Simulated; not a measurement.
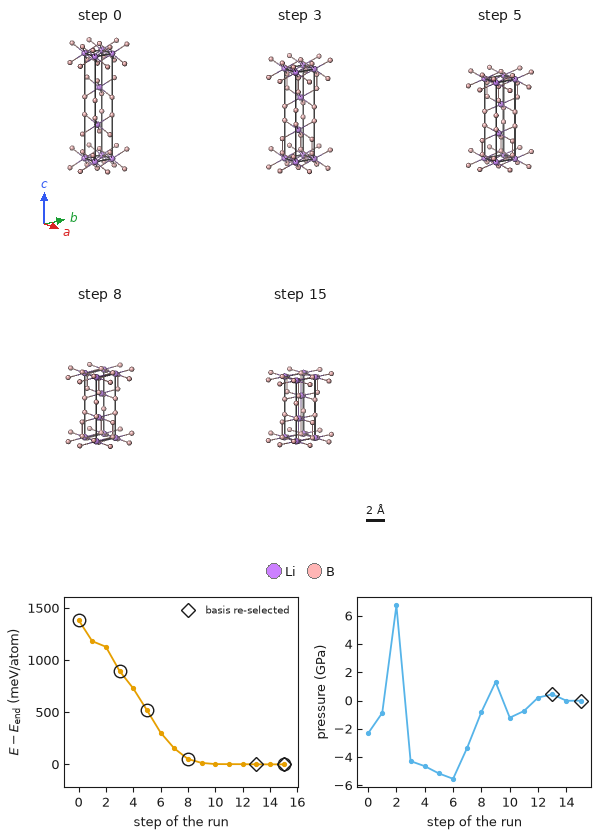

Frames of a relaxation of a crystal of LiB₂ (a generated structure, set up in R-3m) (coarse preliminary run), marked on the history of the run. Style: ball-and-stick. Shown: the conventional cell (3 times the calculation's cell), slightly off an axis. Lengths and directions refer to the drawn axes.

Computed with DFT PBE, scalar-relativistic, plane waves, PAW. Settings: plane-wave cutoff 420 eV; k-point mesh 6 × 6 × 6; occupations gaussian; smearing width 0.1 eV; no spin polarisation; cell and atoms relaxed; force threshold 0.04 eV/Å; at most 70 steps.

Q: What happens along the run?

A: Over 13 accepted moves (15 points after the start) the energy falls by 1386 meV per atom. The largest force component goes from 2.5 to 0.0036 eV/Å. The pressure goes from −2.32 to −0.01 GPa. The SCF was repeated twice at an unchanged geometry on a basis and grid sized afresh for the cell, which shifted the energy by 1.6 meV per atom at most. The largest moves relative to the cell, 0.29 Å, are those of B atoms. Li stays in place. Cell: a = b 3.112 → 3.447 Å (+10.8 %), c 11.972 → 6.917 Å (−42.2 %). Volume −29.1 %. Among the contacts that change: B–Li 4.981 → 2.587 Å, B–B 2.675 → 2.068 Å, B–B 2.010 → 1.743 Å, B–Li 2.052 → 2.010 Å. New near contacts form: B–Li (4.98 → 2.59 Å). Bond angles that change, for instance: B–Li–B 98.7° → 118.1°, B–Li–B 81.3° → 61.9°, Li–B–Li 98.7° → 118.1°. The space group stays R-3m (No. 166). Cost: 21 s on 1 thread of AMD EPYC 7R43 64-Core Processor (Zen 3) (shared host), peak memory 0.35 GiB. Energy changes below include the shifts from bases selected anew. From step 0 to 3: B atoms move most (0.06 Å), volume −0.2 %, energy −490 meV per atom. From step 3 to 5: B atoms move most (0.09 Å), volume −7.3 %, energy −376 meV per atom. From step 5 to 8: B atoms move most (0.17 Å), volume −17.7 %, energy −469 meV per atom. From step 8 to 15: B atoms move most (0.10 Å), volume −6.9 %, energy −51.4 meV per atom.

```tsv
step	E − E(0), meV/atom	largest force component, eV/Å	pressure, GPa	volume, Å³/atom	note
0	0.00	2.4543	-2.32	11.159	
1	-204.48	1.7918	-0.87	10.968	
2	-257.92	2.8111	6.73	10.817	
3	-490.16	1.6800	-4.29	11.133	
4	-657.06	2.2421	-4.64	10.758	
5	-865.68	2.7657	-5.16	10.321	
6	-1081.36	2.0507	-5.54	9.782	
7	-1232.74	1.4681	-3.33	9.121	
8	-1334.92	1.1889	-0.81	8.499	
9	-1372.34	0.2860	1.31	7.903	
10	-1383.68	0.0794	-1.21	8.018	
11	-1384.42	0.0280	-0.74	7.957	
12	-1384.69	0.0134	0.21	7.881	
13	-1386.30	0.0135	0.44	7.881	same geometry, new basis
14	-1386.32	0.0035	-0.02	7.908	
15	-1386.36	0.0036	-0.01	7.908	same geometry, new basis
```
